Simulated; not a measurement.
# HfTe2 monolayer (1T): optical mode 2 Eg to Ag single part against strain, fitted and tested on a withheld row

System: HfTe2 monolayer (1T), 1 Hf and 2 Te in the cell. From the study “HfTe2 monolayer (1T): modes against uniaxial strain along a, the zigzag direction, with the width clamped”.

Method: DFT PBEsol, scalar-relativistic, plane waves, PAW; PAW set soft_1. Settings shared by all rows: cutoff 420 eV. The width is clamped, so the contraction across the strain that a free sheet shows is left out. These are harmonic frequencies at zero temperature: anharmonic shifts, linewidths and thermal expansion are left out. Spin-orbit coupling is left out, which can matter for the heavy elements here. The starting cell was built on a prototype and not taken from a measurement. The PAW files were made for PBE; the program adapts parts of them to the functional of the run, but their partial waves stay those of PBE, an approximation that was not tested in this session. Only the zone centre was solved, so an instability at another wavevector cannot show here.

Optical modes are counted from below at rest and tracked from member to member by their patterns, and modes that stay within 0.3 cm⁻¹ of each other stand once; the cell is clamped and the atoms are relaxed; all runs use 12×12×1 k points and Methfessel-Paxton smearing of 0.2 eV.

The table, with one value held back:

```tsv
strain (%)	optical mode 2 Eg to Ag single part (cm⁻¹)
-3	100.41
-2	100.67
-1	100.89
0	101.05
1	101.21
2	101.37
3	101.55
4	?
5	101.83
```

What optical mode 2 Eg to Ag single part should the row at strain = 4 % hold? Fit a suitable law to the other rows.

**Law.** A mode that keeps its pattern shifts smoothly with strain, linearly at first; a cubic holds the slope and its change. In symbols, ω = c0 + c1 x + c2 x² + c3 x³, x in %, with optical mode 2 Eg to Ag single part in cm⁻¹.

**Fit.** Least squares on 8 rows gives c0 = 101.059, c1 = 0.17456, c2 = -0.0096411 and c3 = 0.0011536.

```tsv
strain (%)	computed	fit	computed − fit
-3	100.41	100.417	-0.007
-2	100.67	100.662	0.008
-1	100.89	100.874	0.016
0	101.05	101.059	-0.009
1	101.21	101.225	-0.015
2	101.37	101.379	-0.009
3	101.55	101.527	0.023
5	101.83	101.835	-0.005
```

At zero strain the mode shifts by 0.175 cm⁻¹, or 0.173 %, for each percent of strain.

**Prediction.** At strain = 4 % the law predicts 101.677 cm⁻¹. The computed value is 101.71 cm⁻¹, 0.033 above the prediction (under 0.1 % of it). The row lies between fitted rows, so this is an interpolation. The miss is 2.6 times the rms residual of the fit, 0.013.

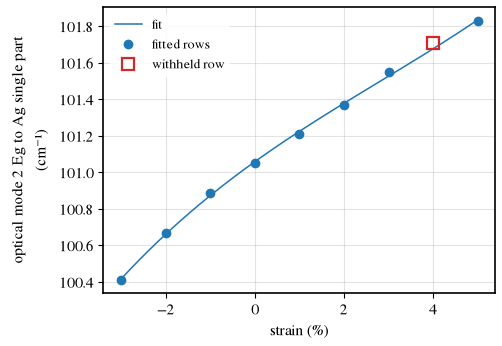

The rows, the fitted law and the withheld row.

Wall times in the study that this comes from, which may hold more runs than are used here (PBEsol, HfTe2, 3 atoms, cutoff 420 eV), all on 4 threads of Arm Neoverse V1, shared host:

| run | k-mesh | runs | wall time |
| --- | --- | --- | --- |
| cell relaxation | 6×6×1 | 1 | 14 s |
| cell relaxation | 12×12×1 | 2 | 30 to 33 s each |
| DFPT phonons | 12×12×1 | 9 | 2.3 to 3.9 min each |
| relaxation of atoms | 12×12×1 | 8 | 45 to 55 s each |

[Logs are printed without paths, hosts, clocks, repeated set-up lines and the standing remarks that a program may print on its own settings, such as how far it seeks lower states.]

[Hosts, paths, dates, database ids (printed as entryN), source tags and the programs' standing remarks are cut or masked in the printed files.]
